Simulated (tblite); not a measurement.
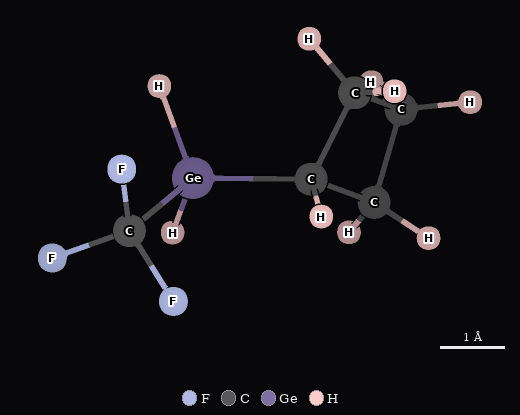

Figure 1. The input geometry (ball-and-stick view, seen at a tilt). Sticks mark near contacts. Bond lengths as drawn: C–C 1.50 to 1.53 Å, C–F 1.36 to 1.39 Å, C–Ge 1.93 to 1.96 Å, C–H 1.10 to 1.12 Å and Ge–H 1.54 to 1.55 Å.

# Run report: C5H9F3Ge, geometry relaxation (part 1 of 3)

- system: C5H9F3Ge
- method: GFN2-xTB geometry optimisation, gas phase (tblite 0.8.0)

It belongs to a series of runs on one base structure; here: constitutional isomer.

**What the program printed**
```
step      E/eV     max force
  0    -853.96744    1.695
  1    -854.19372    1.162
  2    -854.32046    0.689
  3    -854.38898    0.572
  4    -854.42229    0.383
  5    -854.44225    0.457
  6    -854.45854    0.369
  7    -854.46924    0.301
  8    -854.47463    0.163
  9    -854.47722    0.110
 10    -854.47909    0.097
 11    -854.48084    0.152
 12    -854.48250    0.135
 13    -854.48381    0.085
 14    -854.48468    0.067
 15    -854.48531    0.077
 16    -854.48583    0.082
 17    -854.48625    0.052
 18    -854.48661    0.052
 19    -854.48695    0.048
 20    -854.48736    0.072
 21    -854.48783    0.078
 22    -854.48828    0.054
 23    -854.48869    0.048
 24    -854.48906    0.042
 25    -854.48945    0.054
 26    -854.48981    0.054
 27    -854.49013    0.041
 28    -854.49041    0.040
 29    -854.49065    0.036
 30    -854.49085    0.037
 31    -854.49100    0.034
 32    -854.49114    0.032
 33    -854.49129    0.028
 34    -854.49146    0.031
 35    -854.49166    0.035
 36    -854.49187    0.034
 37    -854.49211    0.041
 38    -854.49238    0.043
 39    -854.49265    0.039
 40    -854.49290    0.029
 41    -854.49309    0.031
 42    -854.49321    0.024
 43    -854.49332    0.023
 44    -854.49346    0.028
 45    -854.49364    0.038
 46    -854.49384    0.036
 47    -854.49398    0.024
 48    -854.49406    0.020
 49    -854.49412    0.019
 50    -854.49419    0.023
 51    -854.49427    0.021
 52    -854.49434    0.018
 53    -854.49440    0.021
 54    -854.49446    0.020
 55    -854.49453    0.022
 56    -854.49461    0.028
 57    -854.49469    0.023
 58    -854.49478    0.024
 59    -854.49491    0.026
 60    -854.49513    0.045
 61    -854.49547    0.069
 62    -854.49589    0.069
 63    -854.49630    0.048
 64    -854.49662    0.040
 65    -854.49692    0.042
 66    -854.49734    0.063
 67    -854.49788    0.063
 68    -854.49833    0.051
 69    -854.49834    0.115
 70    -854.49882    0.047
 71    -854.49903    0.037
 72    -854.49933    0.031
 73    -854.49950    0.038
 74    -854.49966    0.028
 75    -854.49981    0.026
 76    -854.49998    0.030
 77    -854.50018    0.041
 78    -854.50042    0.040
 79    -854.50070    0.037
 80    -854.50104    0.043
 81    -854.50144    0.051
 82    -854.50181    0.065
 83    -854.50218    0.070
 84    -854.50266    0.051
 85    -854.50341    0.043
 86    -854.50379    0.048
 87    -854.50432    0.047
 88    -854.50461    0.039
 89    -854.50483    0.035
 90    -854.50499    0.029
 91    -854.50512    0.026
 92    -854.50523    0.030
 93    -854.50536    0.024
 94    -854.50549    0.018
 95    -854.50560    0.022
 96    -854.50570    0.024
 97    -854.50583    0.028
 98    -854.50602    0.041
 99    -854.50631    0.044
100    -854.50668    0.044
101    -854.50707    0.042
102    -854.50742    0.045
103    -854.50776    0.043
104    -854.50818    0.045
105    -854.50877    0.061
106    -854.50967    0.077
107    -854.51091    0.100
108    -854.51266    0.137
109    -854.51436    0.118
110    -854.51671    0.092
111    -854.51778    0.097
112    -854.51889    0.100
113    -854.51982    0.096
114    -854.52124    0.085
115    -854.52253    0.077
116    -854.52336    0.090
117    -854.52407    0.071
118    -854.52472    0.057
119    -854.52533    0.045
120    -854.52562    0.037
121    -854.52580    0.038
122    -854.52599    0.035
123    -854.52623    0.026
124    -854.52642    0.027
125    -854.52657    0.024
126    -854.52668    0.026
127    -854.52679    0.022
128    -854.52691    0.025
129    -854.52705    0.038
130    -854.52720    0.042
131    -854.52738    0.028
132    -854.52751    0.027
133    -854.52760    0.018
134    -854.52765    0.020
135    -854.52769    0.018
136    -854.52774    0.017
137    -854.52779    0.016
138    -854.52783    0.016
139    -854.52785    0.016
140    -854.52789    0.018
141    -854.52796    0.023
142    -854.52806    0.028
143    -854.52820    0.028
144    -854.52836    0.031
145    -854.52853    0.034
146    -854.52874    0.038
147    -854.52904    0.047
148    -854.52943    0.054
149    -854.52982    0.043
150    -854.53019    0.036
151    -854.53056    0.039
152    -854.53094    0.049
153    -854.53128    0.062
154    -854.53160    0.035
155    -854.53190    0.059
156    -854.53224    0.039
157    -854.53266    0.055
158    -854.53306    0.048
159    -854.53321    0.047
160    -854.53338    0.042
161    -854.53362    0.038
162    -854.53389    0.045
163    -854.53415    0.051
164    -854.53449    0.063
165    -854.53485    0.048
166    -854.53496    0.115
167    -854.53535    0.030
168    -854.53550    0.025
169    -854.53575    0.038
170    -854.53591    0.042
171    -854.53611    0.032
172    -854.53620    0.017
173    -854.53624    0.021
174    -854.53626    0.017
175    -854.53628    0.012
176    -854.53630    0.011
177    -854.53631    0.010
```

**Trajectory as extended XYZ (Å, eV, eV/Å), 27 of the 178 frames kept, from step=0 to step=177**
```
18
Properties=species:S:1:pos:R:3:forces:R:3 step=0 energy=-853.96744
F    -2.6127   -1.2310   -1.6099   -0.7110   0.5220   1.3220
C    -2.8351   -0.3062   -0.6008    0.0740  -0.1270  -0.1410
F    -3.8719    0.4767   -0.9943    0.1260  -1.0030   0.4730
F    -3.0919   -0.9207    0.6143   -0.4610   0.1240  -1.6160
Ge   -1.2200    0.7707   -0.3425    0.2470   1.5170   0.1540
C     0.2873   -0.4269   -0.4310   -0.1700  -1.4730  -0.1790
C     1.4941    0.0435   -1.1964    1.1910   0.0390  -1.2020
C     2.2499    0.3246    0.1080    0.3890   0.3360  -0.8520
C     1.1738   -0.4701    0.8059   -0.7000  -0.3200   1.5100
H    -1.2462    1.8135   -1.4742   -0.0150  -0.2310   0.3720
H    -1.3185    1.4584    1.0452   -0.1010  -0.2140  -0.5850
H    -0.0371   -1.4543   -0.7411   -0.0260   0.7670   0.1220
H     1.9928   -0.8099   -1.7046   -0.4040   0.7020  -0.1570
H     1.3655    0.9139   -1.8580    0.0800  -0.4540  -0.0370
H     2.2544    1.4224    0.3071    0.2040  -0.9720   0.2580
H     3.2433   -0.1420    0.1069   -0.1270   0.5900   0.2990
H     1.4195   -1.5349    1.0177    0.1300   0.9610   0.3430
H     0.7441    0.0786    1.6714    0.2730  -0.7650  -0.0850
18
Properties=species:S:1:pos:R:3:forces:R:3 step=7 energy=-854.46924
F    -2.6525   -1.2320   -1.5407   -0.0390   0.1350  -0.0080
C    -2.8328   -0.2792   -0.5983   -0.0860  -0.1440   0.0250
F    -3.9202    0.4222   -0.9593    0.0080  -0.0410  -0.0130
F    -3.1602   -0.9466    0.5264   -0.0260   0.0490   0.0280
Ge   -1.1806    0.8312   -0.3518   -0.2810   0.1070  -0.0130
C     0.3058   -0.4484   -0.4428    0.1360  -0.1680   0.0460
C     1.5289    0.0259   -1.2394    0.1810   0.0140  -0.0210
C     2.2566    0.3056    0.0838    0.0610   0.0500  -0.0610
C     1.1684   -0.4719    0.8307    0.0550  -0.0880   0.1020
H    -1.2449    1.8455   -1.4611    0.0190   0.0410   0.0610
H    -1.3408    1.4710    1.0037   -0.0240   0.0540  -0.1130
H    -0.0749   -1.4256   -0.7481   -0.0250   0.0230   0.0000
H     1.9949   -0.7823   -1.8054   -0.0400   0.0820   0.0210
H     1.3785    0.8819   -1.9021    0.0340  -0.0660   0.0640
H     2.2728    1.3624    0.3483   -0.0510   0.0000  -0.0390
H     3.2697   -0.0854    0.1544   -0.0180  -0.0250   0.0400
H     1.4728   -1.4791    1.1066    0.0600  -0.0240  -0.0110
H     0.7498    0.0110    1.7188    0.0380   0.0000  -0.1080
18
Properties=species:S:1:pos:R:3:forces:R:3 step=14 energy=-854.48468
F    -2.6713   -1.2205   -1.5463   -0.0020  -0.0240   0.0080
C    -2.8541   -0.2833   -0.5927   -0.0510  -0.0260  -0.0320
F    -3.9436    0.4106   -0.9575   -0.0250   0.0590   0.0210
F    -3.1826   -0.9494    0.5309    0.0140   0.0050  -0.0120
Ge   -1.1958    0.8267   -0.3580   -0.0280   0.0060   0.0090
C     0.3175   -0.4561   -0.4385    0.0340  -0.0440  -0.0090
C     1.5429    0.0211   -1.2352    0.0350   0.0060  -0.0310
C     2.2690    0.3023    0.0856    0.0010   0.0080  -0.0240
C     1.1865   -0.4846    0.8315   -0.0210   0.0060   0.0250
H    -1.2451    1.8650   -1.4456   -0.0010  -0.0220  -0.0090
H    -1.3600    1.5016    0.9746   -0.0210   0.0280   0.0070
H    -0.0770   -1.4257   -0.7493    0.0250  -0.0140   0.0010
H     2.0038   -0.7777   -1.8134    0.0020  -0.0180   0.0240
H     1.3907    0.8786   -1.8904    0.0090   0.0220   0.0050
H     2.2622    1.3613    0.3402    0.0200  -0.0130   0.0120
H     3.2822   -0.0840    0.1703    0.0040   0.0270  -0.0130
H     1.5033   -1.4882    1.1111   -0.0180   0.0190  -0.0330
H     0.7624    0.0086    1.7061    0.0220  -0.0240   0.0510
18
Properties=species:S:1:pos:R:3:forces:R:3 step=20 energy=-854.48736
F    -2.6892   -1.2226   -1.5482   -0.0300   0.0130  -0.0170
C    -2.8664   -0.2831   -0.5967   -0.0120  -0.0130   0.0100
F    -3.9547    0.4191   -0.9509    0.0040   0.0110  -0.0020
F    -3.1892   -0.9491    0.5282   -0.0140  -0.0050   0.0180
Ge   -1.2045    0.8215   -0.3575    0.0700  -0.0130  -0.0110
C     0.3221   -0.4585   -0.4385   -0.0130   0.0110   0.0200
C     1.5491    0.0213   -1.2346   -0.0260   0.0030   0.0010
C     2.2731    0.3039    0.0857    0.0010   0.0050   0.0070
C     1.1920   -0.4843    0.8323   -0.0230  -0.0240   0.0050
H    -1.2457    1.8589   -1.4461   -0.0030  -0.0220  -0.0290
H    -1.3744    1.5180    0.9659   -0.0130  -0.0190  -0.0070
H    -0.0649   -1.4328   -0.7488    0.0140   0.0450   0.0180
H     2.0097   -0.7817   -1.8081   -0.0060   0.0230   0.0070
H     1.3991    0.8819   -1.8861    0.0020  -0.0110  -0.0210
H     2.2656    1.3616    0.3415    0.0010   0.0230   0.0120
H     3.2880   -0.0763    0.1686    0.0220  -0.0070   0.0020
H     1.5072   -1.4905    1.1003    0.0160  -0.0090  -0.0030
H     0.7744   -0.0010    1.7166    0.0070  -0.0110  -0.0090
18
Properties=species:S:1:pos:R:3:forces:R:3 step=27 energy=-854.49013
F    -2.7319   -1.2184   -1.5569   -0.0060   0.0050   0.0080
C    -2.8803   -0.2839   -0.5962    0.0170   0.0170   0.0020
F    -3.9594    0.4411   -0.9366    0.0180   0.0100   0.0160
F    -3.2053   -0.9496    0.5288    0.0010   0.0030  -0.0140
Ge   -1.2047    0.8120   -0.3638   -0.0270  -0.0170  -0.0060
C     0.3311   -0.4539   -0.4305   -0.0400   0.0040  -0.0090
C     1.5541    0.0295   -1.2294   -0.0170  -0.0220   0.0060
C     2.2801    0.3096    0.0907    0.0050   0.0060   0.0050
C     1.2047   -0.4894    0.8363   -0.0040   0.0040  -0.0240
H    -1.2459    1.8309   -1.4701    0.0020  -0.0150  -0.0140
H    -1.3972    1.5209    0.9490    0.0070  -0.0010   0.0020
H    -0.0522   -1.4272   -0.7421   -0.0100  -0.0200  -0.0140
H     2.0127   -0.7771   -1.7972    0.0230  -0.0070  -0.0180
H     1.4055    0.8825   -1.8922   -0.0070   0.0040   0.0380
H     2.2693    1.3659    0.3522   -0.0090   0.0200   0.0150
H     3.2973   -0.0665    0.1671    0.0180  -0.0020   0.0070
H     1.5231   -1.5000    1.0853    0.0200   0.0160   0.0140
H     0.7903   -0.0201    1.7292    0.0100  -0.0040  -0.0140
18
Properties=species:S:1:pos:R:3:forces:R:3 step=34 energy=-854.49146
F    -2.7563   -1.2122   -1.5619   -0.0080   0.0070   0.0060
C    -2.8853   -0.2823   -0.5944    0.0160   0.0200   0.0030
F    -3.9556    0.4622   -0.9229    0.0050  -0.0060   0.0120
F    -3.2127   -0.9500    0.5284   -0.0010   0.0020  -0.0140
Ge   -1.2047    0.8043   -0.3687   -0.0170  -0.0240  -0.0010
C     0.3326   -0.4596   -0.4294    0.0090   0.0040   0.0000
C     1.5552    0.0292   -1.2259    0.0050   0.0140  -0.0020
C     2.2812    0.3134    0.0933    0.0000  -0.0010   0.0100
C     1.2094   -0.4929    0.8353    0.0190   0.0010   0.0100
H    -1.2461    1.8065   -1.4901    0.0040  -0.0020   0.0010
H    -1.4039    1.5206    0.9388    0.0170   0.0120  -0.0050
H    -0.0511   -1.4319   -0.7443    0.0130  -0.0240   0.0000
H     2.0201   -0.7717   -1.7970    0.0070  -0.0010  -0.0120
H     1.4029    0.8863   -1.8805   -0.0140   0.0180  -0.0210
H     2.2660    1.3691    0.3599   -0.0160   0.0010  -0.0130
H     3.3011   -0.0576    0.1698   -0.0060   0.0000   0.0020
H     1.5401   -1.4991    1.0825   -0.0070  -0.0250   0.0110
H     0.7982   -0.0280    1.7307   -0.0270   0.0050   0.0110
18
Properties=species:S:1:pos:R:3:forces:R:3 step=41 energy=-854.49309
F    -2.7921   -1.1962   -1.5697   -0.0050   0.0040  -0.0080
C    -2.8914   -0.2765   -0.5898   -0.0110  -0.0050   0.0100
F    -3.9495    0.4946   -0.8962   -0.0110  -0.0060   0.0010
F    -3.2212   -0.9515    0.5270   -0.0080  -0.0120   0.0130
Ge   -1.1987    0.7848   -0.3748   -0.0010   0.0040  -0.0060
C     0.3413   -0.4767   -0.4291    0.0130   0.0030  -0.0120
C     1.5568    0.0335   -1.2240    0.0130   0.0040   0.0100
C     2.2779    0.3190    0.0986   -0.0090  -0.0010   0.0010
C     1.2141   -0.5012    0.8389    0.0100   0.0140  -0.0100
H    -1.2416    1.7672   -1.5130    0.0180   0.0090  -0.0040
H    -1.3921    1.5305    0.9176    0.0230  -0.0030  -0.0050
H    -0.0295   -1.4534   -0.7463   -0.0010  -0.0060  -0.0040
H     2.0343   -0.7524   -1.8066   -0.0080  -0.0040   0.0130
H     1.3893    0.8958   -1.8702    0.0000  -0.0120   0.0050
H     2.2475    1.3757    0.3619    0.0050  -0.0230   0.0180
H     3.3019   -0.0417    0.1765   -0.0240   0.0190  -0.0020
H     1.5536   -1.5046    1.0909   -0.0050   0.0150  -0.0130
H     0.7905   -0.0405    1.7319    0.0000   0.0010  -0.0090
18
Properties=species:S:1:pos:R:3:forces:R:3 step=48 energy=-854.49406
F    -2.8205   -1.1829   -1.5748    0.0010  -0.0090  -0.0010
C    -2.9021   -0.2749   -0.5826   -0.0080   0.0010  -0.0070
F    -3.9537    0.5108   -0.8735   -0.0160   0.0060   0.0100
F    -3.2316   -0.9587    0.5285    0.0120   0.0020   0.0010
Ge   -1.1958    0.7710   -0.3844    0.0030   0.0120   0.0020
C     0.3464   -0.4869   -0.4329   -0.0010  -0.0030   0.0010
C     1.5593    0.0371   -1.2222    0.0010   0.0000   0.0060
C     2.2737    0.3255    0.1033   -0.0020   0.0030   0.0010
C     1.2147   -0.5042    0.8380   -0.0010  -0.0030   0.0000
H    -1.2265    1.7459   -1.5308   -0.0030  -0.0080   0.0020
H    -1.3665    1.5352    0.9003    0.0080  -0.0060   0.0000
H    -0.0127   -1.4680   -0.7501   -0.0100   0.0060  -0.0130
H     2.0438   -0.7443   -1.8051    0.0070   0.0120   0.0090
H     1.3819    0.8991   -1.8658    0.0170  -0.0100  -0.0040
H     2.2357    1.3789    0.3763   -0.0040   0.0060  -0.0150
H     3.3002   -0.0259    0.1813   -0.0050  -0.0020   0.0050
H     1.5614   -1.5047    1.0893   -0.0010   0.0000   0.0030
H     0.7837   -0.0467    1.7288    0.0010  -0.0060  -0.0010
```

Timing: the GFN2-xTB geometry optimisation behind this (18 atoms in its input) took 1.4 s of wall time on one thread of Arm Neoverse V1, with a peak memory of 0.18 GiB. The host was shared with other jobs, which can slow a run.
